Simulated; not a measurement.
**CH$_{6}$GeS$_{2}$: density, localisation and related maps**

The calculation's input:

```
crystal:
  periodic: [false, false, false]
  atoms:
    - { symbol: S, position_ang: [-1.6424, 0.6379, -1.0723] }
    - { symbol: C, position_ang: [-0.0979, 0.5281, -0.2344] }
    - { symbol: S, position_ang: [1.2045, 0.3856, -1.4748] }
    - { symbol: Ge, position_ang: [-0.0446, -1.0436, 0.8905] }
    - { symbol: H, position_ang: [-1.3566, 1.9252, -1.6592] }
    - { symbol: H, position_ang: [0.70913, 0.64369, -2.7367] }
    - { symbol: H, position_ang: [2.2752, 0.4571, -0.4796] }
    - { symbol: H, position_ang: [-0.3166, -2.2912, 0.0077] }
    - { symbol: H, position_ang: [-1.2562, -0.9106, 1.977] }
    - { symbol: H, position_ang: [1.2423, -1.1835, 1.6517] }
basis:
  gaussian: { orbitals: def2-SVP }
hamiltonian:
  xc: b3lyp
relax:
  f_tol: 0.02
  max_steps: 50
output:
  orbitals: {}
```

Launched as:

```sh
dft run input.yaml --threads 2 --pin off --max-ram 3072MiB --backend cpu --events-out ev --progress --plain --runs-dir out
```

The fields are those of the run's last geometry, not of the input's.

The calculation used an electronic-structure code, RKS B3LYP/def2-SVP.

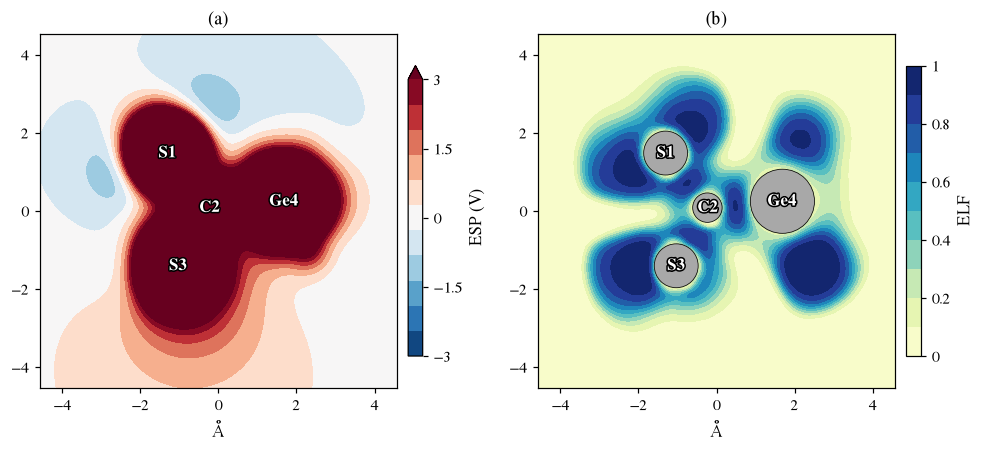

Figure 1. (a) electrostatic potential; (b) electron localisation function on the plane of atoms S3, C2 and Ge4. Grey discs cover the atomic cores in the ELF map.

Q: Describe what can be read from this map.

A: The plane passes through S, C and Ge nuclei. C–S (1.69 Å): the ELF peaks at about 0.90 between the atoms: a covalent bond. C–Ge (1.93 Å): the ELF peaks at about 0.90 in the valence shell of C, 0.7 Å from its nucleus, and is about 0.65 at the midpoint. C–S (1.77 Å): the ELF peaks at about 0.90 between the atoms, as expected for localised, covalent bonding. The ELF also peaks beside S3 and S1, away from the bonds: lone-pair regions. In this plane, outside the dense part of the molecule, the potential is most negative (−1.1 V) near S1.

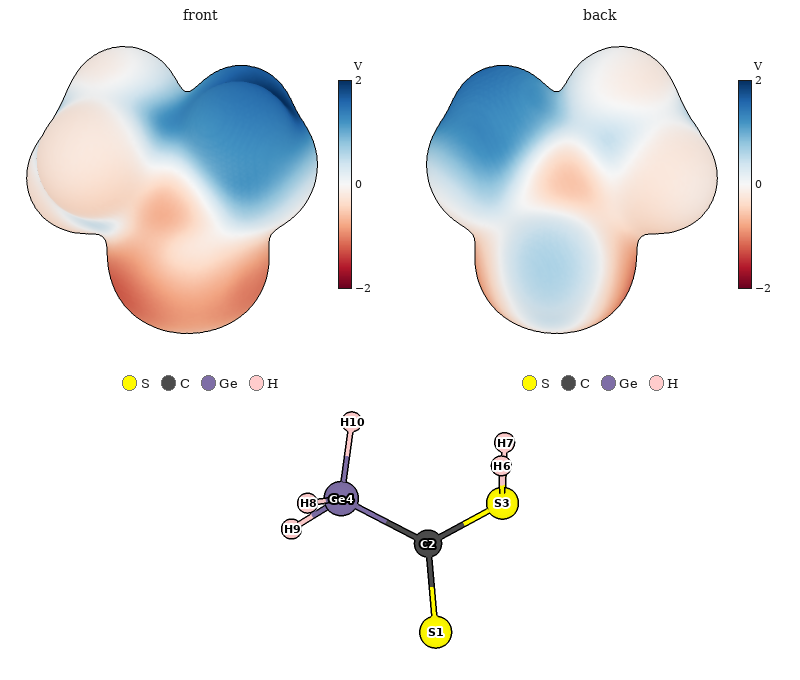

Figure 2. The electrostatic potential painted on the density surface at 0.002 e/bohr³, seen from the front and from behind; the colour scale runs from red (negative) to blue (positive). The bare structure is drawn below in the same view.

Q: Describe the electrostatic potential map.

A: The most negative region (about −1.2 V) lies over S1, the most positive (about +1.9 V) over S3 and H7.

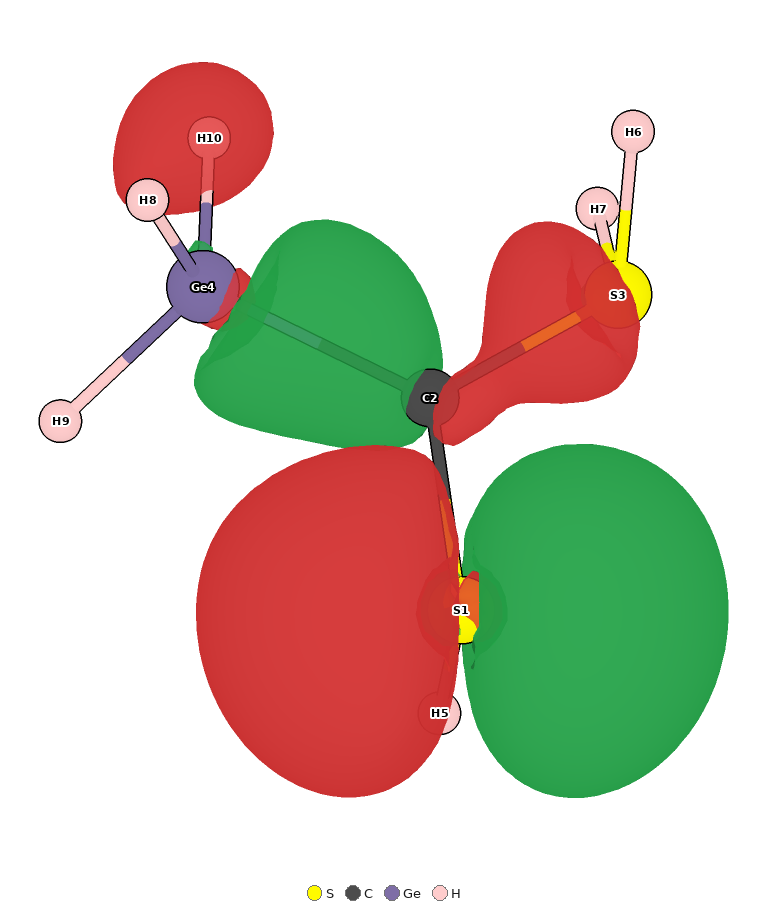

Figure 3. The HOMO−1 at ±0.08 Å⁻³ᐟ² (green and red are the two phases), seen at a tilt.

Q: What is the character of this orbital?

A: It lies mainly on S1 (about 75 %) and C2 (about 5 %); largely a lone pair of S1. Its energy is −6.26 eV.

The B3LYP/def2-SVP relaxation behind this (10 atoms in its input) took 51 s of wall time on 2 threads of Intel Xeon Platinum 8488C (Sapphire Rapids), with a peak memory of 0.3 GiB. The host was shared, so the time is rough. The program was a development build.
